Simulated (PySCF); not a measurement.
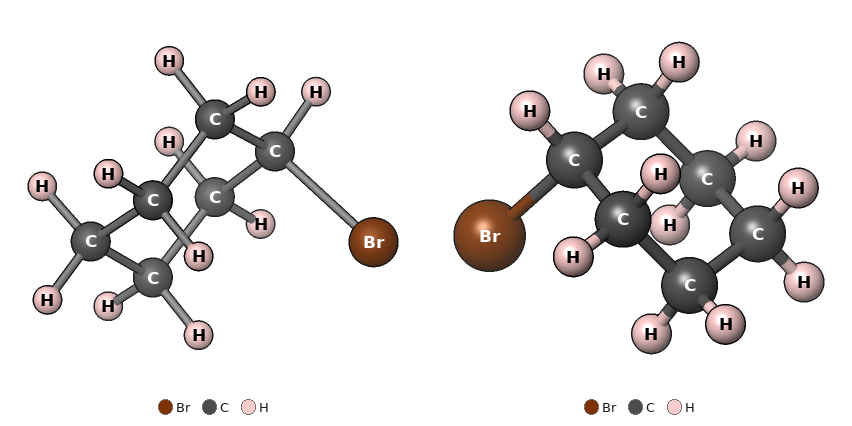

Two views of one molecule.

The geometry was computed by an optimisation with GFN2-xTB. No frequency run is at hand to confirm it as a minimum.

Which formula does it have?

Answer. C₆H₁₁Br, 18 atoms: 6 carbon, 11 hydrogen and 1 bromine.

Which point group does it belong to?

Answer. Cs.

How many bonds of each kind are drawn?

Answer. 11 C–H, 6 C–C, 1 C–Br.

What is its SMILES?

Answer. BrC1CCCCC1

The parts below concern this one geometry. Atoms keep their numbers from picture to picture.

**Geometry**

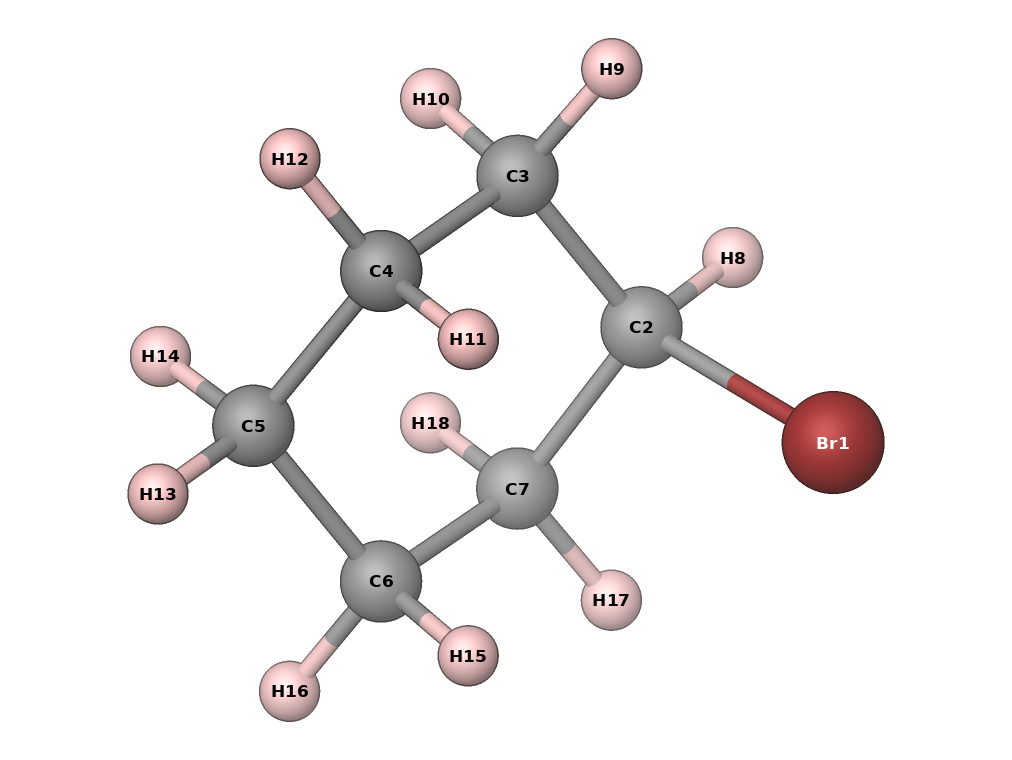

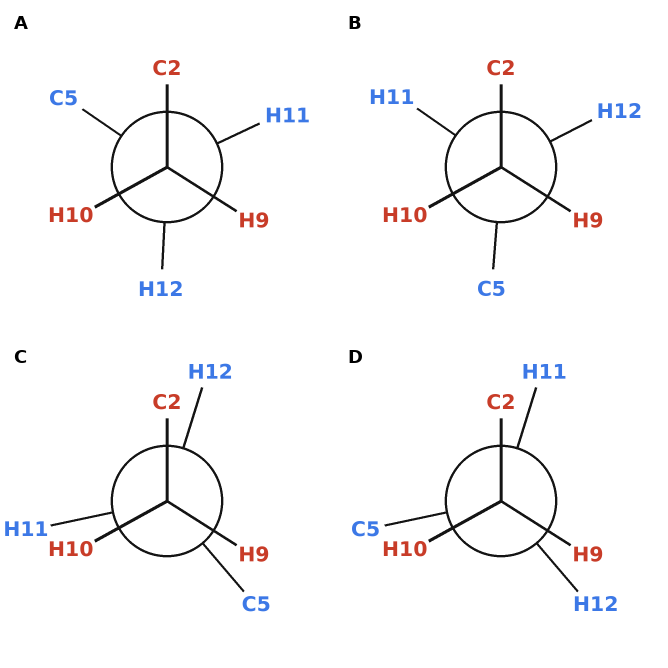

Depth is shown by fading: the farther an atom, the more it takes the colour of the background. Bonds that would overlap in a projection are set slightly apart. No frequency run is at hand to confirm it as a minimum.

Which Newman projection shows the view along C3–C4, with C3 in front?

Answer. A. The torsion angle C2–C3–C4–C5 is −56°, synclinal (gauche).

**Bond orders**

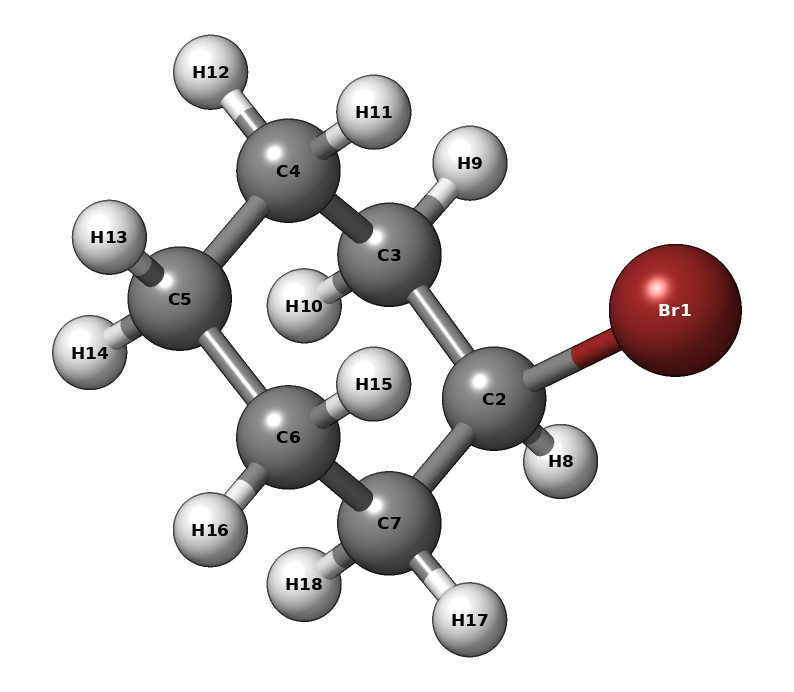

Every bond is drawn as one stick. No frequency run is at hand to confirm it as a minimum. Method: PBE0/pcSseg-1 (PySCF 2.14.0).

List the Mayer bond orders of Br1–C2, C2–C3, C2–H8, C4–C5, C5–H13, C5–H14, C3–C4, C4–H11, C4–H12, C3–H9, C3–H10 (one bond of each equivalent set).

```json
{"bond": "Br1–C2", "Mayer order": "0.98", "length (Å)": "1.977"}
{"bond": "C2–C3", "Mayer order": "0.99", "length (Å)": "1.520"}
{"bond": "C2–H8", "Mayer order": "0.95", "length (Å)": "1.093"}
{"bond": "C4–C5", "Mayer order": "1.04", "length (Å)": "1.526"}
{"bond": "C5–H13", "Mayer order": "0.95", "length (Å)": "1.091"}
{"bond": "C5–H14", "Mayer order": "0.95", "length (Å)": "1.093"}
{"bond": "C3–C4", "Mayer order": "1.03", "length (Å)": "1.526"}
{"bond": "C4–H11", "Mayer order": "0.94", "length (Å)": "1.092"}
{"bond": "C4–H12", "Mayer order": "0.96", "length (Å)": "1.092"}
{"bond": "C3–H9", "Mayer order": "0.95", "length (Å)": "1.092"}
{"bond": "C3–H10", "Mayer order": "0.93", "length (Å)": "1.094"}
```

**Charges**

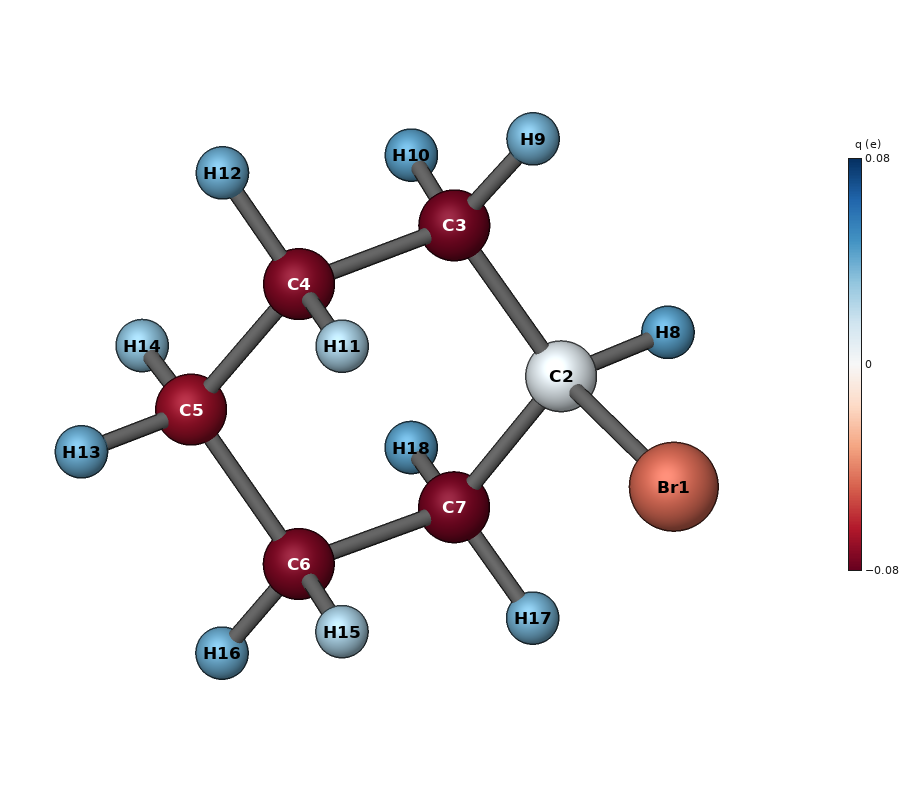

Atoms are coloured by their Hirshfeld charges. No frequency run is at hand to confirm it as a minimum. Level of theory: PBE0/pcSseg-1, gas phase (PySCF 2.14.0).

Give the Hirshfeld charges atom by atom.

| atom | value (e) |
| --- | --- |
| Br1 | −0.05 |
| C2 | 0.01 |
| C3 | −0.08 |
| C4 | −0.07 |
| C5 | −0.07 |
| C6 | −0.07 |
| C7 | −0.08 |
| H8 | 0.04 |
| H9 | 0.04 |
| H10 | 0.04 |
| H11 | 0.03 |
| H12 | 0.04 |
| H13 | 0.04 |
| H14 | 0.03 |
| H15 | 0.03 |
| H16 | 0.04 |
| H17 | 0.04 |
| H18 | 0.04 |

**Quadrupole coupling**

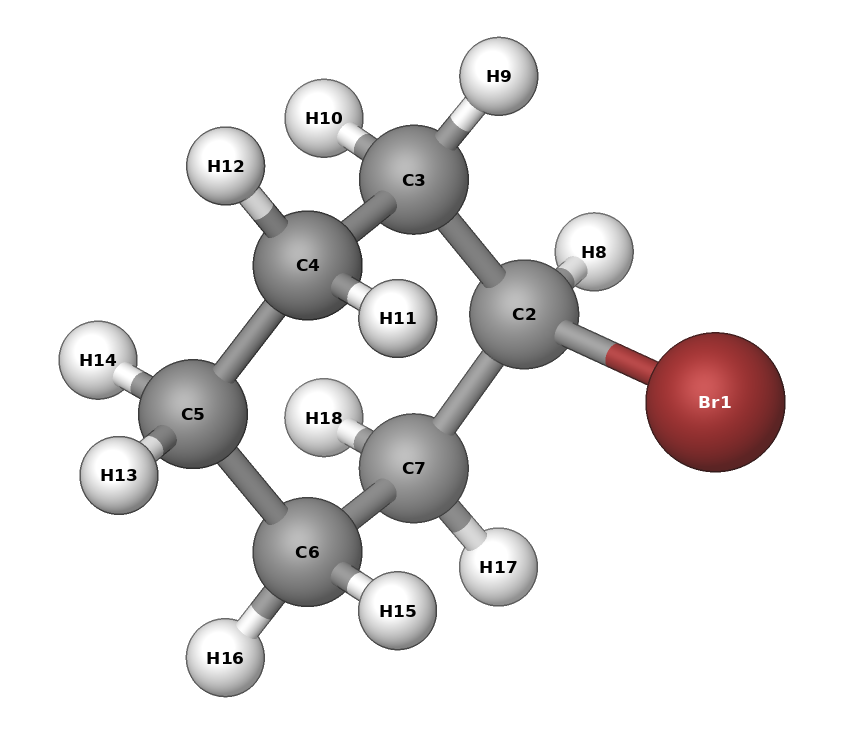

No frequency run is at hand to confirm it as a minimum. Electric field gradients from the ground-state density, PBE0/pcSseg-1 (PySCF 2.14.0), non-relativistic apart from any core potentials.

Give the largest field-gradient component, the quadrupole coupling constant and the asymmetry for 79Br at Br1 (Q = 313 mb), 2H at H8 (Q = 2.86 mb), 2H at H9 (Q = 2.86 mb), 2H at H10 (Q = 2.86 mb), 2H at H11 (Q = 2.86 mb).

```json
{"atom": "Br1", "V_zz (a.u.)": "7.245", "e²qQ/h (MHz)": "532.8", "η": "0.01"}
{"atom": "H8", "V_zz (a.u.)": "0.295", "e²qQ/h (MHz)": "0.199", "η": "0.03"}
{"atom": "H9", "V_zz (a.u.)": "0.302", "e²qQ/h (MHz)": "0.203", "η": "0.02"}
{"atom": "H10", "V_zz (a.u.)": "0.300", "e²qQ/h (MHz)": "0.202", "η": "0.02"}
{"atom": "H11", "V_zz (a.u.)": "0.299", "e²qQ/h (MHz)": "0.201", "η": "0.01"}
```

**Electronic properties**

No frequency run is at hand to confirm it as a minimum. Level of theory: PBE0/pcSseg-1, gas phase (PySCF 2.14.0).

What is the HOMO energy (Kohn–Sham orbital)?

Answer. −7.66 eV.

Give the HOMO–LUMO gap at this level.

Answer. 7.85 eV.

What is the dipole moment?

Answer. 2.15 D.

The geometry is semi-empirical. Around Br such bond lengths and angles can be off by a tenth of an ångström or more and by several degrees, and values that hang on the shape move with them.

Time and hardware: the PBE0/pcSseg-1 NMR shielding run behind this (18 atoms in its input) took 33 s (wall time) on one thread (processor not recorded).
